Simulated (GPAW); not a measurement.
## Screening of a field by a 4-layer slab of Ti(0001)

Wanted: the out-of-plane polarisability of a 4-layer slab of Ti(0001).

Program: GPAW 26.7.0. Level of theory: GPAW, PAW setups; slab in vacuum. Results are calculated unless marked as measured.

### Step 1. Starting point

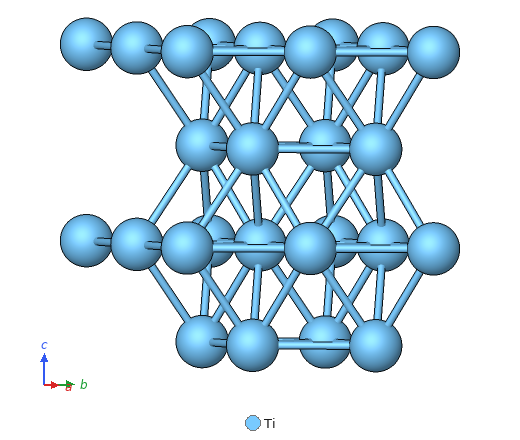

The starting structure, seen from the side, with the c axis up (titanium blue). 2×2×1 cells are drawn. Some periodic images of atoms are drawn too.

The cell holds 4 atoms: 4 Ti. Cell: a = 2.950 Å, b = 2.950 Å, c = 21.027 Å, α = 90.0°, β = 90.0°, γ = 60.0°. Vacuum lies along c.

### Step 2. Relaxation

Forces are removed first; all later runs use this geometry. The lowest 2 atoms are held at bulk positions and keep their forces.

The input, run.py:

```python
import json
import numpy as np
from ase import Atoms
from ase.constraints import FixAtoms
from ase.optimize import BFGS
from gpaw import GPAW, PW

slab = Atoms(
    ['Ti', 'Ti', 'Ti', 'Ti'],
    positions=[
        [2.95000, 1.70318, 7.00000],
        [0.00000, 0.00000, 9.34230],
        [2.95000, 1.70318, 11.68460],
        [0.00000, 0.00000, 14.02690]],
    cell=[[2.95, 0.0, 0.0], [1.475, 2.55477, 0.0], [0.0, 0.0, 21.0269]],
    pbc=[True, True, False])

slab.calc = GPAW(mode=PW(400), xc='PBE', kpts={'size': (12, 12, 1), 'gamma': True},
                 occupations={'name': 'fermi-dirac', 'width': 0.1}, nbands='140%',
                 convergence={'density': 0.0001}, maxiter=200,
                 poissonsolver={'dipolelayer': 'xy'},
                 symmetry={'tolerance': 1e-3, 'extra_ids': [1, 1, 0, 0]}, txt='slab.txt')
result = {}
slab.set_constraint(FixAtoms([0, 1]))
path = []
opt = BFGS(slab, maxstep=0.2)
opt.attach(lambda: path.append((slab.get_potential_energy(), slab.positions.tolist(), slab.get_forces().tolist())))
result['relaxed'] = bool(opt.run(fmax=0.05, steps=30))
result['path'] = path
energy = slab.get_potential_energy()
fermi = slab.calc.get_fermi_level()
v = slab.calc.get_electrostatic_potential().mean((0, 1)) - fermi
n = slab.calc.get_pseudo_density().mean((0, 1))
L = slab.cell[2, 2]
z = np.arange(len(v)) * L / len(v)
low, high = slab.positions[:, 2].min(), slab.positions[:, 2].max()
below, above = np.interp([low - 4.8, high + 4.8], z, v)
slopes = [np.interp(x, z, np.gradient(v, z)) for x in (low - 4.8, high + 4.8)]
eps = np.array([[slab.calc.get_eigenvalues(k, s) for k in range(len(slab.calc.get_ibz_k_points()))]
                for s in range(slab.calc.get_number_of_spins())]) - fermi
top, bottom = eps[eps < 0].max(), eps[eps > 0].min()
dipole = slab.get_dipole_moment()[2]
print(f'energy {energy:.4f} eV, Fermi level {fermi:.4f} eV, dipole {dipole:.5f} e A')
print(f'potential 4.8 A off the faces, from the Fermi level: lower {below:.4f} eV, upper {above:.4f} eV')
print(f'slope of the potential there: lower {slopes[0]:.5f}, upper {slopes[1]:.5f} eV/A')
print(f'nearest levels on the mesh: {top:.4f} and {bottom:.4f} eV')
print('magnetic moment', round(slab.get_magnetic_moment(), 3))
result.update(energy=energy, fermi=fermi, dipole=dipole, below=below, above=above, slopes=slopes, edges=[top, bottom],
              z=z.tolist(), v=v.tolist(), n=n.tolist(), positions=slab.positions.tolist(),
              forces=slab.get_forces(apply_constraint=False).tolist(), moments=slab.get_magnetic_moments().tolist())
json.dump(result, open('result.json', 'w'))
```

The run is started by

```sh
> OMP_NUM_THREADS=1 OPENBLAS_NUM_THREADS=1 python run.py
```

Output:

```text
Step          Energy          fmax
BFGS:    0      -24.618511        0.616493
BFGS:    1      -24.627554        0.569025
BFGS:    2      -24.653098        0.538390
BFGS:    3      -24.670278        0.139344
BFGS:    4      -24.671774        0.048816
energy -24.5448 eV, Fermi level 1.4409 eV, dipole 0.00204 e A
potential 4.8 A off the faces, from the Fermi level: lower 4.4257 eV, upper 4.3799 eV
slope of the potential there: lower -0.00274, upper 0.00290 eV/A
nearest levels on the mesh: -0.0118 and 0.0058 eV
magnetic moment 0.0
```

It took 4.3 min on 1 thread of Intel Xeon Platinum 8488C (Sapphire Rapids), shared host; peak memory 0.2 GiB.

The steps of the relaxation:

| step | energy less that of the first step (eV) | largest force (eV/Å) |
| --- | --- | --- |
| 1 | 0.0000 | 0.6165 |
| 2 | -0.0101 | 0.5690 |
| 3 | -0.0487 | 0.5384 |
| 4 | -0.0603 | 0.1393 |
| 5 | -0.0630 | 0.0488 |

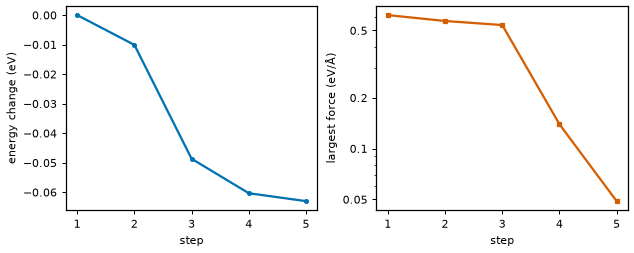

Energy and largest force along the relaxation.

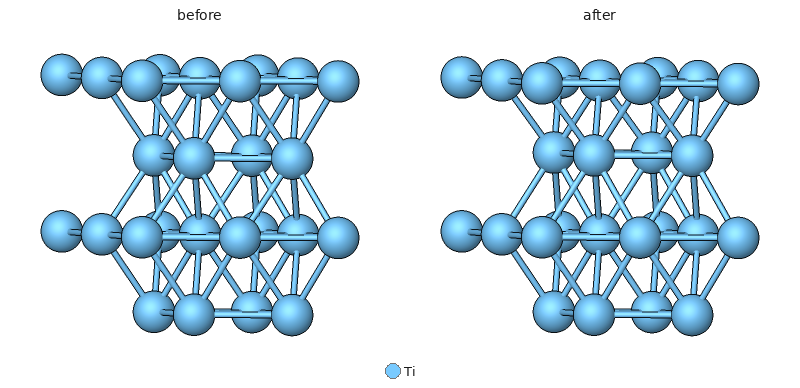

Before and after, at one scale.

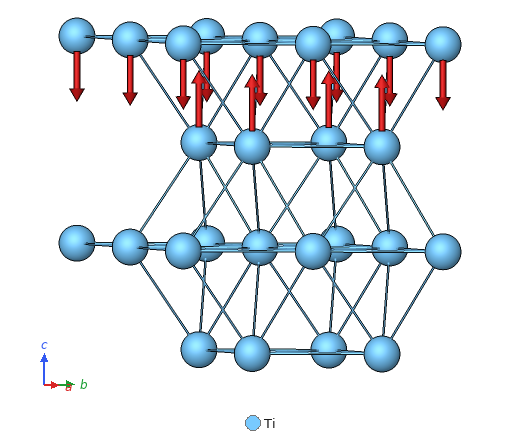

Displacements in the relaxation, exaggerated; the longest in the cell stands for 0.09 Å. 2×2×1 cells are drawn. Some periodic images of atoms are drawn too.

The atoms that moved most (Å):

| atom | dx | dy | dz | length |
| --- | --- | --- | --- | --- |
| Ti3 | 0.000 | 0.000 | 0.086 | 0.086 |
| Ti4 | 0.000 | 0.000 | -0.076 | 0.076 |

Final coordinates:

```cif
data_structure
_symmetry_space_group_name_H-M 'P 1'
_symmetry_Int_Tables_number 1
_cell_length_a 2.9500
_cell_length_b 2.9500
_cell_length_c 21.0269
_cell_angle_alpha 90.000
_cell_angle_beta 90.000
_cell_angle_gamma 60.000
_cell_volume 158.47
loop_
_atom_site_label
_atom_site_type_symbol
_atom_site_fract_x
_atom_site_fract_y
_atom_site_fract_z
_atom_site_occupancy
Ti1 Ti 0.66667 0.66667 0.33291 1
Ti2 Ti 0.00000 0.00000 0.44430 1
Ti3 Ti 0.66667 0.66667 0.55977 1
Ti4 Ti 0.00000 0.00000 0.66348 1
```

This step gave:

- dipole along the normal: 0.002042 e·Å
- levels nearest the Fermi level on the mesh: -0.01181, 0.005820 eV from the Fermi level
- upper work function: 4.380 eV
- lower work function: 4.426 eV

The electrostatic potential energy of an electron (without an applied field's), less the Fermi level, planar mean oscillates, so the rows of the table below give means over windows of 2 Å about each position, cut where the curve ends. Its maxima inside the range that stand out by 2 % of the span (Å: eV): 8.2: -0.193, 10.5: 0.0547, 12.9: -1.26. Its minima: 7.0: -19.7, 9.3: -19.5, 11.8: -19.4, 13.9: -19.6.

The electrostatic potential energy of an electron (without an applied field's), less the Fermi level, planar mean by z; means over each step:

| z (Å) | electrostatic potential energy of an electron (without an applied field's), less the Fermi level, planar mean (eV) |
| --- | --- |
| 0 | 4.42 |
| 2 | 4.43 |
| 4 | 4.28 |
| 6 | -3.90 |
| 8 | -6.74 |
| 10 | -8.01 |
| 12 | -9.61 |
| 14 | -9.87 |
| 16 | 3.26 |
| 18 | 4.37 |
| 20 | 4.38 |

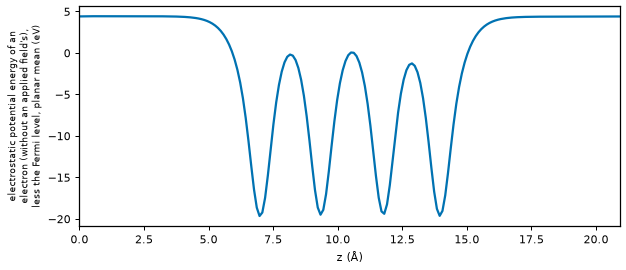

Electrostatic potential energy of an electron (without an applied field's), less the Fermi level, planar mean, plotted against z.

The pseudo valence density, planar mean oscillates, so the rows of the table below give means over windows of 2.36 Å about each position, cut where the curve ends. Its maxima inside the range that stand out by 2 % of the span (Å: e/Å³): 7.1: 1.58, 9.4: 1.55, 11.8: 1.62, 13.9: 1.63. Its minima: 8.2: 0.191, 10.5: 0.174, 12.9: 0.223.

Pseudo valence density, planar mean against z; means over each step:

| z (Å) | pseudo valence density, planar mean (e/Å³) |
| --- | --- |
| 1.18 | 9.3e-6 |
| 3.54 | 0.00184 |
| 5.90 | 0.387 |
| 8.26 | 0.688 |
| 10.62 | 0.630 |
| 12.98 | 0.788 |
| 15.34 | 0.204 |
| 17.70 | 9.8e-4 |
| 20.06 | 5.8e-6 |

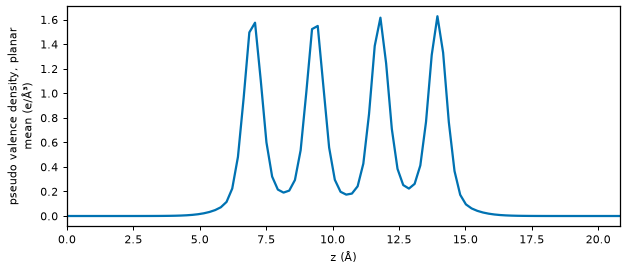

Pseudo valence density, planar mean, plotted against z.

The relaxation lowered the energy of the cell by 0.0630 eV (energies extrapolated to zero smearing; the optimiser's log prints free energies). The largest force left on a free atom is 0.049 eV/Å.

### Step 3. Plane waves, PBE

With the geometry fixed, the planar mean of the potential gives the vacuum level on each side.

Edit run.py of step 2 so:

```diff
@@ -3,4 +3,2 @@
 from ase import Atoms
-from ase.constraints import FixAtoms
-from ase.optimize import BFGS
 from gpaw import GPAW, PW
@@ -12,4 +10,4 @@
         [0.00000, 0.00000, 9.34230],
-        [2.95000, 1.70318, 11.68460],
-        [0.00000, 0.00000, 14.02690]],
+        [2.95000, 1.70318, 11.77024],
+        [0.00000, 0.00000, 13.95097]],
     cell=[[2.95, 0.0, 0.0], [1.475, 2.55477, 0.0], [0.0, 0.0, 21.0269]],
@@ -19,12 +17,6 @@
                  occupations={'name': 'fermi-dirac', 'width': 0.1}, nbands='140%',
-                 convergence={'density': 0.0001}, maxiter=200,
+                 convergence={'density': 1e-05}, maxiter=200,
                  poissonsolver={'dipolelayer': 'xy'},
-                 symmetry={'tolerance': 1e-3, 'extra_ids': [1, 1, 0, 0]}, txt='slab.txt')
+                 symmetry={'tolerance': 1e-3}, txt='slab.txt')
 result = {}
-slab.set_constraint(FixAtoms([0, 1]))
-path = []
-opt = BFGS(slab, maxstep=0.2)
-opt.attach(lambda: path.append((slab.get_potential_energy(), slab.positions.tolist(), slab.get_forces().tolist())))
-result['relaxed'] = bool(opt.run(fmax=0.05, steps=30))
-result['path'] = path
 energy = slab.get_potential_energy()
```

Output:

```text
energy -24.5448 eV, Fermi level 1.4411 eV, dipole 0.00198 e A
potential 4.8 A off the faces, from the Fermi level: lower 4.4253 eV, upper 4.3794 eV
slope of the potential there: lower -0.00272, upper 0.00288 eV/A
nearest levels on the mesh: -0.0119 and 0.0058 eV
magnetic moment 0.0
```

It took 52 s on 1 thread; peak memory 0.2 GiB.

This step gave:

```
dipole along the normal                    : 0.001980 e·Å
levels nearest the Fermi level on the mesh : -0.01185, 0.005814 eV from the Fermi level
upper work function                        : 4.379 eV
lower work function                        : 4.425 eV
```

The electrostatic potential energy of an electron (without an applied field's), less the Fermi level, planar mean oscillates, so the rows of the table below give means over windows of 1 Å about each position, cut where the curve ends. Its maxima inside the range that stand out by 2 % of the span (Å: eV): 8.2: -0.193, 10.5: 0.0548, 12.9: -1.26. Its minima: 7.0: -19.7, 9.3: -19.5, 11.8: -19.4, 13.9: -19.6.

Table of electrostatic potential energy of an electron (without an applied field's), less the Fermi level, planar mean by z; means over each step:

| z (Å) | electrostatic potential energy of an electron (without an applied field's), less the Fermi level, planar mean (eV) |
| --- | --- |
| 0 | 4.42 |
| 1 | 4.43 |
| 2 | 4.43 |
| 3 | 4.42 |
| 4 | 4.34 |
| 5 | 3.64 |
| 6 | -1.65 |
| 7 | -15.4 |
| 8 | -2.33 |
| 9 | -12.3 |
| 10 | -6.74 |
| 11 | -4.84 |
| 12 | -13.8 |
| 13 | -3.54 |
| 14 | -15.4 |
| 15 | -1.11 |
| 16 | 3.67 |
| 17 | 4.30 |
| 18 | 4.37 |
| 19 | 4.38 |
| 20 | 4.38 |

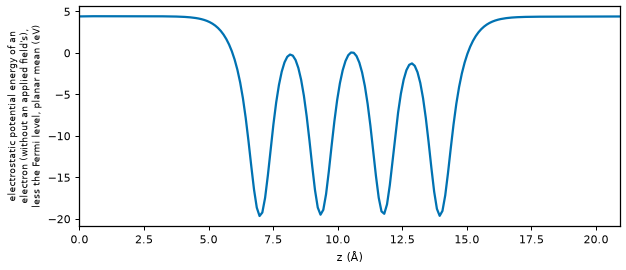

Electrostatic potential energy of an electron (without an applied field's), less the Fermi level, planar mean, plotted against z.

The pseudo valence density, planar mean oscillates, so the rows of the table below give means over windows of 2.36 Å about each position, cut where the curve ends. Its maxima inside the range that stand out by 2 % of the span (Å: e/Å³): 7.1: 1.58, 9.4: 1.55, 11.8: 1.62, 13.9: 1.63. Its minima: 8.2: 0.191, 10.5: 0.174, 12.9: 0.223.

The pseudo valence density, planar mean by z; means over each step:

| z (Å) | pseudo valence density, planar mean (e/Å³) |
| --- | --- |
| 1.18 | 9.2e-6 |
| 3.54 | 0.00184 |
| 5.90 | 0.387 |
| 8.26 | 0.688 |
| 10.62 | 0.630 |
| 12.98 | 0.788 |
| 15.34 | 0.204 |
| 17.70 | 9.8e-4 |
| 20.06 | 5.8e-6 |

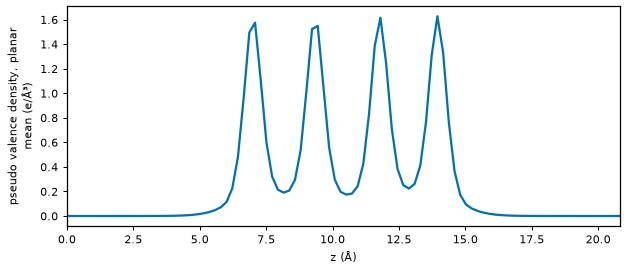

Pseudo valence density, planar mean against z.

Force by atom:

| atom | x (eV/Å) | y (eV/Å) | z (eV/Å) | size |
| --- | --- | --- | --- | --- |
| Ti1 | 0.000 | 0.000 | 0.606 | 0.606 |
| Ti2 | 0.000 | 0.000 | -0.545 | 0.545 |
| Ti3 | 0.000 | 0.000 | -0.010 | 0.010 |
| Ti4 | 0.000 | 0.000 | -0.050 | 0.050 |

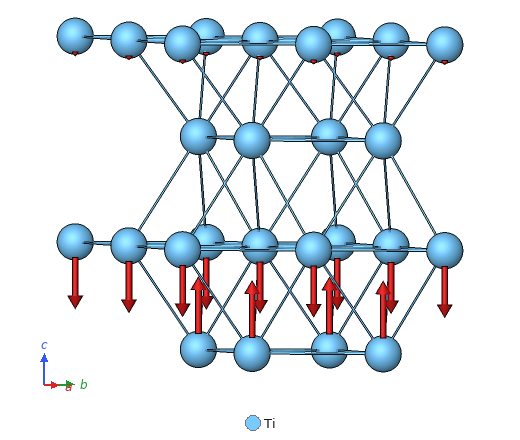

Force as arrows, the longest 0.606 eV/Å. 2×2×1 cells are drawn. Some periodic images of atoms are drawn too.

The potential is flat to 0.003 eV/Å where it is read, so the vacuum is wide enough.

### Step 4. Field on

A uniform field along the normal polarises the slab; the atoms stay fixed, so this is the electronic response alone.

Edit run.py of step 3 so:

```diff
@@ -4,2 +4,3 @@
 from gpaw import GPAW, PW
+from gpaw.external import ConstantElectricField
 
@@ -19,2 +20,3 @@
                  poissonsolver={'dipolelayer': 'xy'},
+                 external=ConstantElectricField(-0.2, [0, 0, 1]),
                  symmetry={'tolerance': 1e-3}, txt='slab.txt')
```

Output:

```text
energy -24.5540 eV, Fermi level 1.4436 eV, dipole -0.09406 e A
potential 4.8 A off the faces, from the Fermi level: lower 3.2691 eV, upper 5.5263 eV
slope of the potential there: lower -0.00187, upper 0.00418 eV/A
nearest levels on the mesh: -0.0015 and 0.0055 eV
magnetic moment 0.0
```

Elapsed: 2.6 min, on 1 thread; peak memory 0.34 GiB.

This step gave:

* dipole along the normal: -0.09406 e·Å
* levels nearest the Fermi level on the mesh: -0.001466, 0.005515 eV from the Fermi level
* potential below the slab, the applied field's own ramp left out: 3.269 eV from the Fermi level
* potential above the slab, the applied field's own ramp left out: 5.526 eV from the Fermi level

The electrostatic potential energy of an electron (without an applied field's), less the Fermi level, planar mean oscillates, so the rows of the table below give means over windows of 2 Å about each position, cut where the curve ends. Its maxima inside the range that stand out by 2 % of the span (Å: eV): 8.2: -0.667, 10.5: 0.0549, 12.9: -0.787, 20.5: 5.53. Its minima: 7.0: -20.4, 9.3: -19.7, 11.8: -19.1, 13.9: -18.9.

Electrostatic potential energy of an electron (without an applied field's), less the Fermi level, planar mean against z; means over each step:

| z (Å) | electrostatic potential energy of an electron (without an applied field's), less the Fermi level, planar mean (eV) |
| --- | --- |
| 0 | 3.48 |
| 2 | 3.27 |
| 4 | 3.14 |
| 6 | -4.82 |
| 8 | -7.24 |
| 10 | -8.11 |
| 12 | -9.32 |
| 14 | -9.17 |
| 16 | 4.32 |
| 18 | 5.51 |
| 20 | 5.47 |

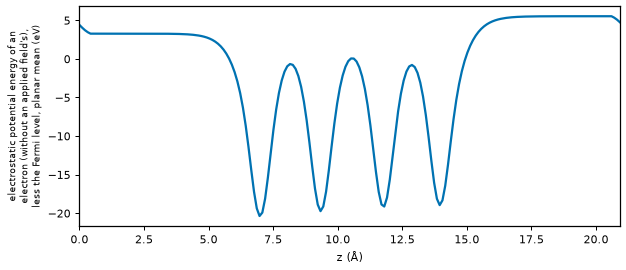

Electrostatic potential energy of an electron (without an applied field's), less the Fermi level, planar mean, plotted against z.

Force by atom:

| atom | x (eV/Å) | y (eV/Å) | z (eV/Å) | size |
| --- | --- | --- | --- | --- |
| Ti1 | 0.000 | 0.000 | 0.604 | 0.604 |
| Ti2 | 0.000 | 0.000 | -0.544 | 0.544 |
| Ti3 | 0.000 | 0.000 | -0.016 | 0.016 |
| Ti4 | 0.000 | 0.000 | -0.045 | 0.045 |

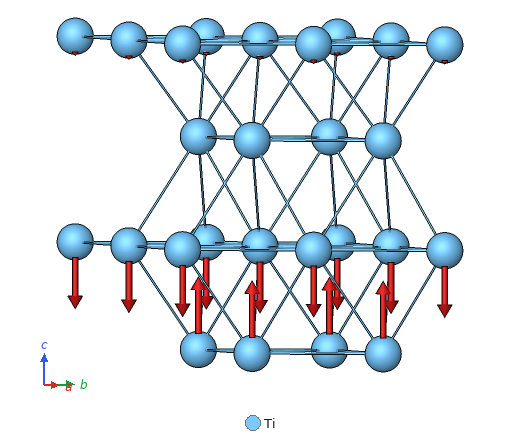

Force as arrows, the longest 0.604 eV/Å. 2×2×1 cells are drawn. Some periodic images of atoms are drawn too.

The dipole is now -0.0941 e Å, against 0.0020 in the run without a field.

### Step 5. Field on

Edit run.py of step 4 so:

```diff
@@ -20,3 +20,3 @@
                  poissonsolver={'dipolelayer': 'xy'},
-                 external=ConstantElectricField(-0.2, [0, 0, 1]),
+                 external=ConstantElectricField(-0.1, [0, 0, 1]),
                  symmetry={'tolerance': 1e-3}, txt='slab.txt')
```

Output:

```text
energy -24.5470 eV, Fermi level 1.4430 eV, dipole -0.04610 e A
potential 4.8 A off the faces, from the Fermi level: lower 3.8454 eV, upper 4.9514 eV
slope of the potential there: lower -0.00225, upper 0.00345 eV/A
nearest levels on the mesh: -0.0067 and 0.0057 eV
magnetic moment 0.0
```

Run time: 2.5 min. Hardware: 1 thread; peak memory 0.34 GiB.

This step gave:

```yaml
dipole_along_the_normal: -0.04610 e·Å
levels_nearest_the_fermi_level_on_the_mesh: -0.006735, 0.005693 eV from the Fermi level
potential_below_the_slab_the_applied_field_s_own_ramp_left_out: 3.845 eV from the Fermi level
potential_above_the_slab_the_applied_field_s_own_ramp_left_out: 4.951 eV from the Fermi level
```

The electrostatic potential energy of an electron (without an applied field's), less the Fermi level, planar mean oscillates, so the rows of the table below give means over windows of 2 Å about each position, cut where the curve ends. Its maxima inside the range that stand out by 2 % of the span (Å: eV): 8.2: -0.430, 10.5: 0.0547, 12.9: -1.02. Its minima: 7.0: -20.0, 9.3: -19.6, 11.8: -19.3, 13.9: -19.3.

Electrostatic potential energy of an electron (without an applied field's), less the Fermi level, planar mean against z; means over each step:

| z (Å) | electrostatic potential energy of an electron (without an applied field's), less the Fermi level, planar mean (eV) |
| --- | --- |
| 0 | 3.95 |
| 2 | 3.85 |
| 4 | 3.71 |
| 6 | -4.36 |
| 8 | -6.99 |
| 10 | -8.06 |
| 12 | -9.46 |
| 14 | -9.52 |
| 16 | 3.79 |
| 18 | 4.94 |
| 20 | 4.92 |

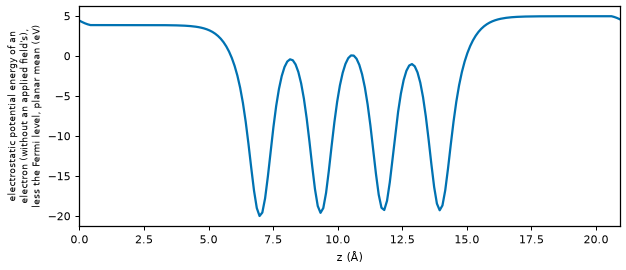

Electrostatic potential energy of an electron (without an applied field's), less the Fermi level, planar mean against z.

Force by atom:

| atom | x (eV/Å) | y (eV/Å) | z (eV/Å) | size |
| --- | --- | --- | --- | --- |
| Ti1 | 0.000 | 0.000 | 0.607 | 0.607 |
| Ti2 | 0.000 | 0.000 | -0.544 | 0.544 |
| Ti3 | 0.000 | 0.000 | -0.012 | 0.012 |
| Ti4 | 0.000 | 0.000 | -0.045 | 0.045 |

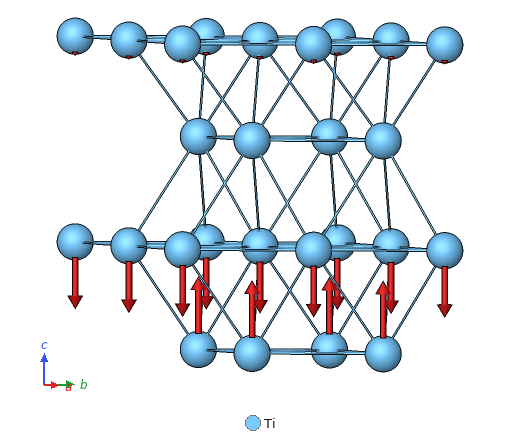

Force as arrows, the longest 0.607 eV/Å. 2×2×1 cells are drawn. Some periodic images of atoms are drawn too.

The dipole is now -0.0461 e Å, against 0.0020 in the run without a field.

### Step 6. Field on

Edit run.py of step 5 so:

```diff
@@ -20,3 +20,3 @@
                  poissonsolver={'dipolelayer': 'xy'},
-                 external=ConstantElectricField(-0.1, [0, 0, 1]),
+                 external=ConstantElectricField(-0.05, [0, 0, 1]),
                  symmetry={'tolerance': 1e-3}, txt='slab.txt')
```

Output:

```text
energy -24.5453 eV, Fermi level 1.4423 eV, dipole -0.02207 e A
potential 4.8 A off the faces, from the Fermi level: lower 4.1351 eV, upper 4.6645 eV
slope of the potential there: lower -0.00247, upper 0.00314 eV/A
nearest levels on the mesh: -0.0093 and 0.0057 eV
magnetic moment 0.0
```

Run time: 2.5 min. Hardware: 1 thread; peak memory 0.34 GiB.

(Continued in part 2 of 2.)

[Logs are printed without paths, hosts, clocks, repeated set-up lines and the standing remarks that a program may print on its own settings, such as how far it seeks lower states.]

[Hosts, paths, dates, database ids (printed as entryN), source tags and the programs' standing remarks are cut or masked in the printed files.]
